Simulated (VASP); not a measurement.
# How biaxial strain in the (111) plane changes InAs (F-43m), part 2 of 2

Wanted: the response of InAs to biaxial strain in the (111) plane, as a table, with a fit that predicts a row left out.

VASP 6.6.1, plane waves and PAW; the level of theory is named at each step.

So far. Step 5 (Band edges, r2SCAN with spin-orbit coupling): The run ends at a pressure of -0.62 GPa, with forces up to 0.0026 eV/Å.

**6. All members**

The other members went through these steps as far as the tables show, with the same cutoff and, step by step, the same mesh; 39 runs are not shown. The session took 8.5 core hours (wall time by ranks) on a shared machine.

```
in-plane strain (%)  strain along the normal (%)  in-plane stress, tension positive (GPa)  energy above the unstrained row (meV/atom)
             -2.000                        1.295                                   -2.439                                       8.435
             -1.500                        0.961                                   -1.806                                       4.700
             -1.000                        0.643                                   -1.185                                       2.064
             -0.500                        0.336                                   -0.579                                       0.511
                  0                        0.000                                   -0.006                                       0.000
              0.500                       -0.332                                    0.542                                       0.452
              1.000                       -0.626                                    1.097                                       1.882
              1.500                       -0.925                                    1.632                                       4.283
              2.000                       -1.216                                    2.145                                       7.618
```

Slopes at zero strain, from cubics through all rows: strain ratio -0.641, stress over strain 114 GPa.

Band edges at TB-mBJ with spin-orbit coupling, counted from the valence-band top at Γ, spin-orbit pairs averaged, with one row partly withheld:

```
in-plane strain (%)  gap (eV)  conduction band at Γ (eV)  Δ or X valley along z (eV)  Δ or X valley along x (eV)  L valley along [111] (eV)  L valley along [-111] (eV)  second valence level below the top (eV)  third valence level below the top (eV)
             -2.000     0.534                      0.534                       1.919                       1.919                      1.764                       1.382                                    0.122                                   0.453
             -1.500     0.533                      0.533                       1.980                       1.980                      1.699                       1.417                                    0.098                                   0.405
             -1.000     0.525                      0.525                       2.033                       2.033                      1.635                       1.449                                    0.070                                   0.366
             -0.500     0.513                      0.513                       2.077                       2.077                          ?                       1.477                                    0.037                                   0.337
                  0     0.498                      0.498                       2.113                       2.113                      1.506                       1.506                                    0.000                                   0.314
              0.500     0.441                      0.441                       2.099                       2.099                      1.402                       1.493                                    0.039                                   0.336
              1.000     0.382                      0.384                       2.079                       2.079                      1.304                       1.478                                    0.074                                   0.358
              1.500     0.324                      0.330                       2.054                       2.054                      1.212                       1.465                                    0.105                                   0.380
              2.000     0.270                      0.284                       2.028                       2.028                      1.125                       1.455                                    0.130                                   0.398
```

Conduction masses, in electron masses:

```
in-plane strain (%)  conduction mass at Γ, along the axis  conduction mass at Γ, across it  L [111] mass, longitudinal  L [111] mass, transverse along [1-10]
             -2.000                                 0.051                            0.050                       2.366                                  0.141
             -1.500                                 0.050                            0.048                       2.320                                  0.141
             -1.000                                 0.048                            0.046                       2.227                                  0.139
             -0.500                                 0.045                            0.045                       2.157                                  0.138
                  0                                 0.043                            0.043                       2.115                                  0.138
              0.500                                 0.040                            0.041                       2.027                                  0.137
              1.000                                 0.037                            0.039                       1.971                                  0.136
              1.500                                 0.034                            0.038                       1.911                                  0.135
              2.000                                 0.032                            0.038                       1.851                                  0.134
```

**7. Working out the slope**

The quantity to fit is the splitting of the L valleys ([111] less [-111]) at TB-mBJ with spin-orbit coupling: 0.383, 0.282, 0.185, 0.000, -0.091, -0.173, -0.253, -0.330 eV in the rows shown.

A least-squares parabola through the 8 rows shown, with d the strain along the axis less the strain across it, in %: E = 0.002139 d² + 0.1094 d − 5.94e-4 (eV), r.m.s. residual 5.1e-4 eV.

At d = 0.8358 this predicts 0.0923 eV.

**8. Checking the prediction**

The calculation gives 0.0931 eV, so the prediction is 0.0008 eV too low, within twice the residual of the fit.

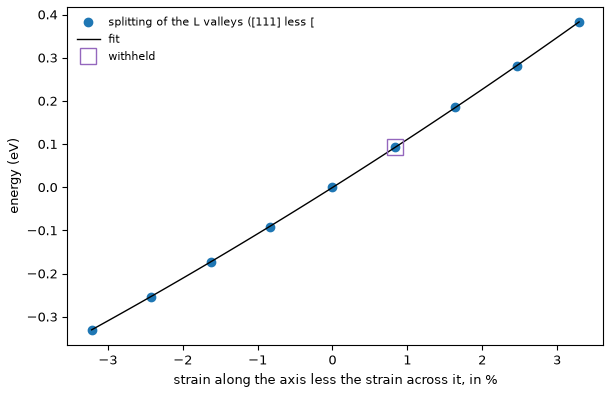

The rows, the fit and the withheld row.

The splitting is Ξu times 8/9 of d, with d as a fraction, so the linear term gives Ξu = 12.3 eV.

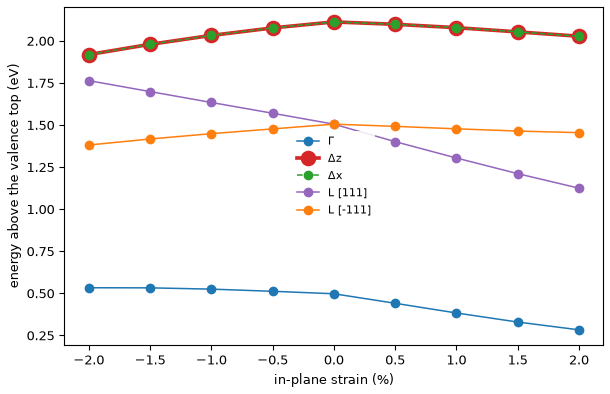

Conduction valleys at TB-mBJ with spin-orbit coupling.

**9. Summary of results**

```json
{"ratio of normal to in-plane strain": "-0.641", "biaxial modulus": "114 GPa", "gap of the unstrained cell, TB-mBJ with spin-orbit coupling": "0.50 eV", "shear deformation potential Ξu of the L valleys": "12.3 eV", "error of the predicted row": "-0.8 meV"}
```

As a check, the curvature of the energy gives 113 GPa for the same modulus (energy per volume = M × strain²), 1 % from the slope of the stress. At TB-mBJ with spin-orbit coupling the lowest conduction valley is Γ throughout, and the gap runs between 0.27 and 0.53 eV. At r2SCAN with spin-orbit coupling the gap falls under 0.05 eV in some or all rows, where bands may have changed order, so that level, though run, gets no table. The gap at PBEsol is under 0.05 eV in some or all rows and is left out; the elastic columns come from such cells and can be uneven. Hole masses are left out throughout, since the top bands are degenerate or cross in many series; of conduction masses, those of the Γ, L and (for Si and Ge under (001) strain) Δ valleys are kept where they change by under an eighth between rows. TB-mBJ is a potential fitted for gaps; it has no energy functional, so its total energies and forces mean nothing, and its bands tend to come out too narrow. Δ or X levels are the lowest on their line, refined by a parabola unless they lie at X; the gap is read from all points sampled and can differ from the lowest valley by some meV, or by tens of meV where strain moves the valence top off Γ. Temperature, zero-point motion and excitons are left out.

Wall times in the study that this comes from, which may hold more runs than are used here (VASP, InAs, 2 atoms, cutoff 450 eV), on shared hosts:

| run | level | k-mesh | hardware | runs | wall time |
| --- | --- | --- | --- | --- | --- |
| cell relaxation | PBEsol | 9×9×9 | 8 MPI ranks of AMD EPYC 7R43 (Zen 3) | 2 | 6.8 to 15 s each |
| relaxation of atoms | PBEsol | 9×9×9 | 2 MPI ranks of AMD EPYC 7R43 (Zen 3) | 23 | 14 to 72 s each |
| SCF and bands | TB-mBJ, spin-orbit | 7×7×7 | 2 MPI ranks of AMD EPYC 7R43 (Zen 3) | 9 | 3.9 to 11 min each |
| SCF and bands | r2SCAN, spin-orbit | 7×7×7 | 2 MPI ranks of AMD EPYC 7R43 (Zen 3) | 9 | 8.3 to 20 min each |

[Lines on the potential files, build, host, timing and source positions are cut from VASP's logs without a mark.]

[Logs are printed without paths, hosts, clocks, repeated set-up lines and the standing remarks that a program may print on its own settings, such as how far it seeks lower states.]

[Hosts, paths, dates, database ids (printed as entryN), source tags and the programs' standing remarks are cut or masked in the printed files.]

[In band tables of VASP the shares of atoms and orbitals are scaled to a sum of 1 inside the atoms' spheres.]
